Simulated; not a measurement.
Run report: GdIBr, band-structure calculation (part 1 of 2)

- system: GdIBr (slab, 3 atoms in the cell)
- method: DFT PBE+U+D3(BJ), scalar-relativistic, plane waves, PAW, Ueff = 6 eV on Gd f, spin-polarised

It belongs to a series of runs on one base structure; here: field of +0.20 V/A along the normal, atoms held. Figures and captions count atoms from 1; the log counts them from 0 in places.

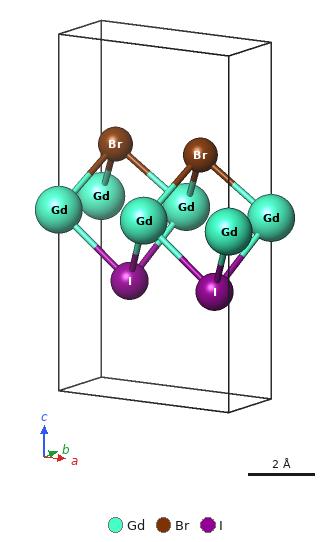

**Figure 1.** The structure (ball-and-stick view of the 2 × 1 repeat of the cell, with the vacuum cut short, seen slightly off an axis). Near neighbours in the crystal (not all of them lie inside the picture): Gd has 3 Br at 2.94 Å and 3 I at 3.10 Å; Br has 3 Gd at 2.94 Å; I has 3 Gd at 3.10 Å.

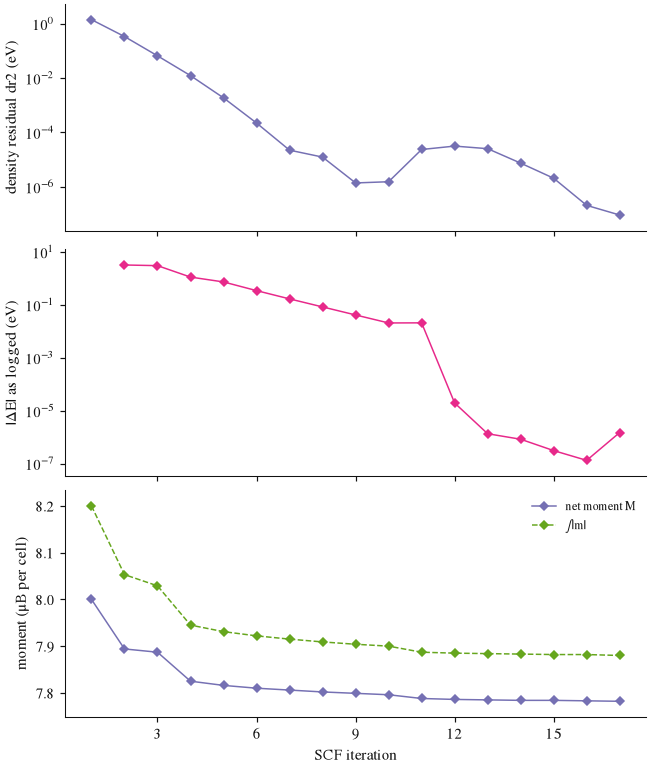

**Figure 2.** Convergence of the self-consistent field: density residual dr2, size of the energy change and magnetic moment against the SCF iteration. The residual comes down, with one marked jump up, by a factor of about 15, at step 11. The net moment goes from 8.0 to 7.8 μB per cell.

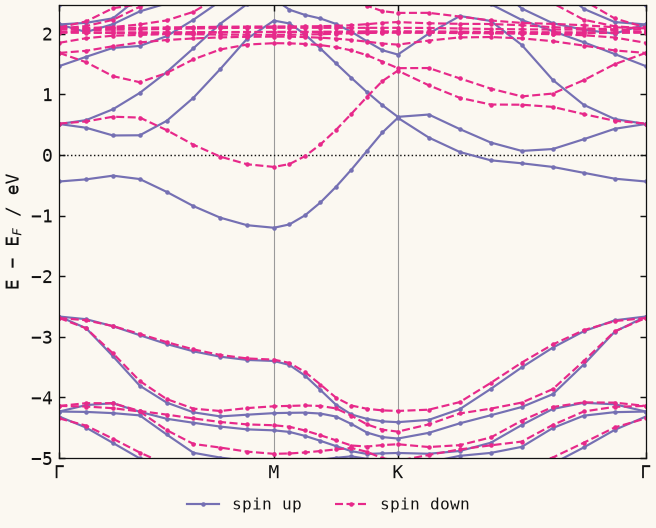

**Figure 3.** Band structure along Γ–M–K–Γ, with energies from the Fermi level. Bands cross the Fermi level: a metal at this level of theory.

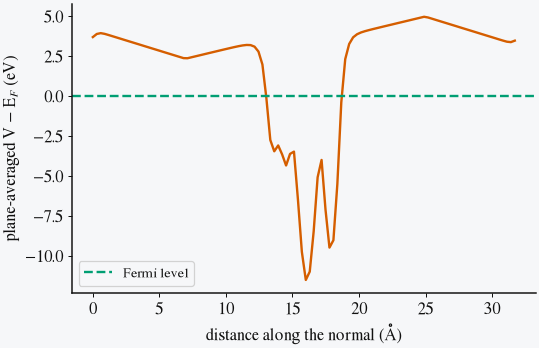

**Figure 4.** Plane average of the electrostatic potential energy of an electron across the cell, from the Fermi level.

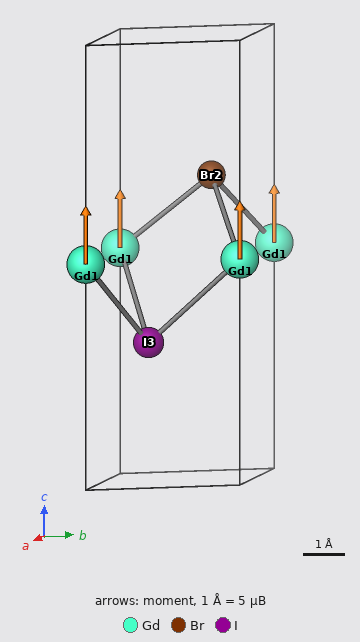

**Figure 5.** Magnetic moments of the sites as orange arrows (ball-and-stick view of the cell of the calculation, with the vacuum cut short, seen slightly off an axis; atoms are numbered from 1 in the order of the input); small moments hardly show. The run is collinear, so the axis drawn is arbitrary. Site moments: Gd1 (7.30 μB). They are counted near the atoms and needn't add up to the moment of the cell.

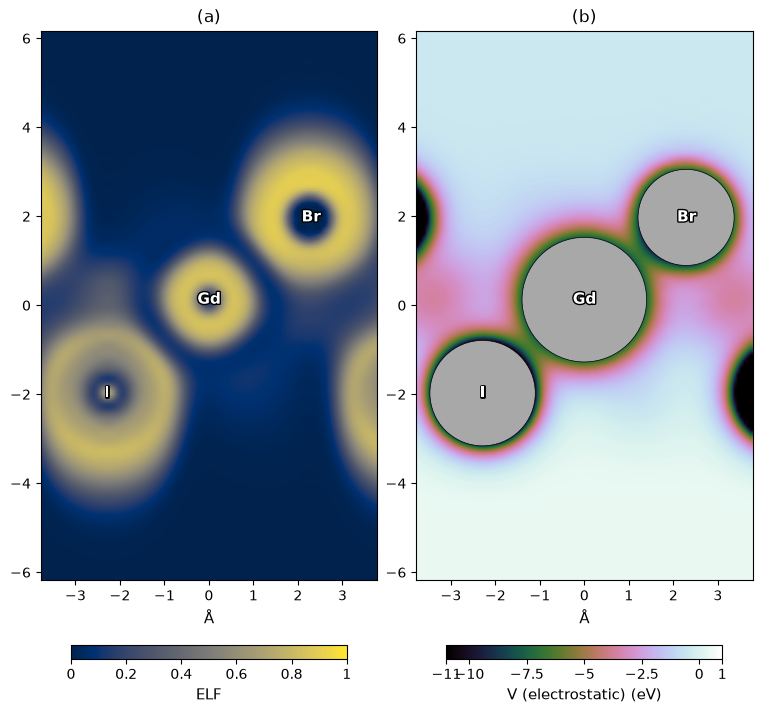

**Figure 6.** (a) electron localisation function; (b) electrostatic potential (local pseudopotential plus Hartree) felt by an electron on the (110) plane of the calculation cell, a cut from vacuum to vacuum. Grey discs, where drawn, cover atomic cores. The section cuts through Gd, Br and I sites. Gd–Br (2.94 Å): the ELF peaks at about 0.90 in the valence shell of Br, 0.9 Å from its nucleus, and drops to about 0.10 between the two atoms (no shared pair; the contact is polar). Gd–I (3.10 Å): the ELF peaks at about 0.75 in the valence shell of I, 1.2 Å from its nucleus, and drops to about 0.10 between the two atoms; a polar contact without a shared pair, in a metal. The strong features right at Gd lie inside the PAW spheres (semicore, d or f shells) and say nothing about bonding. The fields are those of the smooth PAW valence density.

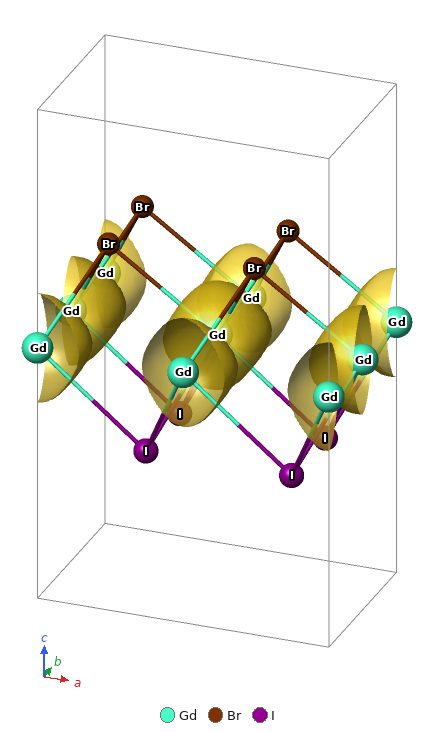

**Figure 7.** Isosurfaces of the magnetisation density (up minus down) at +0.08 (yellow) and −0.08 e/Å³ (cyan), seen slightly off an axis. Sticks mark near contacts. The spin density sits on Gd: +7.3 μB in one cell of 3 atoms: a single local moment. The cell of the calculation (3 atoms) carries 7.8 μB net. Only one sign reaches the isovalue.

The input that produced these results follows, with the program's output.

### Input
```yaml
crystal:
  lattice:
    - [3.9600556397, 0.0, 0.0]
    - [-1.9800278198, 3.4295087843, 0.0]
    - [0.0, 0.0, 32.0]
  atoms:
    - { symbol: Gd, position: [0.0, 0.0, 0.5026275808], spin: 8.03 }
    - { symbol: Br, position: [0.3333333333, 0.6666666667, 0.5603861956] }
    - { symbol: I, position: [0.6666666667, 0.3333333333, 0.4369862236] }
  periodic: [true, true, false]
basis:
  ecutwfc: 420
kpoints:
  mp_grid: { grid: [12, 12, 1] }
  band_path:
    path:
      - [0, 0, 0]
      - [0.5, 0, 0]
      - [0.3333333333333, 0.3333333333333, 0]
      - [0, 0, 0]
    npoints: 8
hamiltonian:
  xc: pbe
  dispersion: d3bj
  hubbard: { sites: [{ species: Gd, l: f, u_eff: 6.0 }] }
scf:
  occupations: { method: gaussian, width: 0.1 }
  lower_state_search: "off"
output:
  forces: true
  stress: true
  eigenvalues: true
  hubbard: { sites: [{ species: Gd, l: f }] }
  populations: true
  write_density: true
  write_potential: true
  elf: true
  volumetric_format: npy
magnetization:
  spin_polarized: true
efield:
  axis: 3
  amplitude: 0.2
```

Launched with:
```bash
dft run input.yaml --threads 4 --pin off --max-ram 10240MiB --backend cpu --events-out ev --progress --plain --runs-dir out
```

### The program's output
```
Gd: projections on atomic orbitals take those of the free atom [Kr 4d10] 4f7 5s2 5p6 5d1 6s2, of charge +0.00 (hamiltonian.pseudopotentials.projection_atoms); the dataset's partial waves leave at most 2.5e-4 of an orbital's norm unspanned inside its sphere
Br: projections on atomic orbitals take those of the free atom [Ar 3d10] 4s2 4p5, of charge +0.00 (hamiltonian.pseudopotentials.projection_atoms); the dataset's partial waves leave at most 2.8e-6 of an orbital's norm unspanned inside its sphere
I: projections on atomic orbitals take those of the free atom [Kr] 4d10 5s2 5p5, of charge +0.00 (hamiltonian.pseudopotentials.projection_atoms); the dataset's partial waves leave at most 9.4e-6 of an orbital's norm unspanned inside its sphere
Engine: dft, x86_64-unknown-linux-gnu
Pseudopotentials: kind: paw
Pseudopotential: Gd, paw, valence charge 18, recommended cutoff 420 eV (normal), Gd.paw
Pseudopotential: Br, paw, valence charge 7, recommended cutoff 420 eV (normal), Br.paw
Pseudopotential: I, paw, valence charge 17, recommended cutoff 420 eV (normal), I.paw
Functional definition: PBE
  parameter kappa = 0.804
  parameter beta = 0.06672455060314922
  exchange = pbe_x(kappa = kappa, mu = beta*pi^2/3)
  correlation = pbe_c(beta = beta)
Crystal: 3 atoms, lattice volume = 434.593 Å³
Basis set: ecut = 420 eV, 8591 PW (Γ), exchange–correlation on 54×54×432 points (8 copies of the dense FFT grid, shifted against one another)
Bands: 31, of which v1, the nominal top of the filled ones, is band 21 counted from 1 (20 counted from 0)
Symmetry: 6 space group operations
k-points: 19 of 144 (time reversal used)
Non-local potential: Gd, projectors of the file, l = 0: 3, l = 1: 2, l = 2: 2, l = 3: 3
Non-local potential: Br, projectors of the file, l = 0: 2, l = 1: 2, l = 2: 2
Non-local potential: I, projectors of the file, l = 0: 2, l = 1: 2, l = 2: 2, l = 3: 2
PAW form: soft (Blöchl's): semilocal exchange-correlation on the pseudo side does not see the compensation charge
PAW one-centre angular grid: Gd, 590 points (default); XC on 64 Gauss nodes
PAW one-centre angular grid: Br, 110 points (default); XC on 64 Gauss nodes
PAW one-centre angular grid: I, 590 points (default); XC on 64 Gauss nodes
Initial density: superposition of atomic densities (neutral atoms: chi_scale 0, normalization atom, screened)
Starting moments: Σ|m| = 8.03 μB on 1 of 3 sites
Initial wavefunctions: pseudopotential atomic-orbital guess
Functional: x = pbe(κ = 0.804, μ = 0.2195149727645171), c = pbe(β = 0.06672455060314922)
```

The PBE+U+D3(BJ) single point behind this (3 atoms in its input) took 31 s of wall time on 4 threads of Intel Xeon Platinum 8488C (Sapphire Rapids), with a peak memory of 1.3 GiB. The host was shared, so the time is rough. The program was a development build.
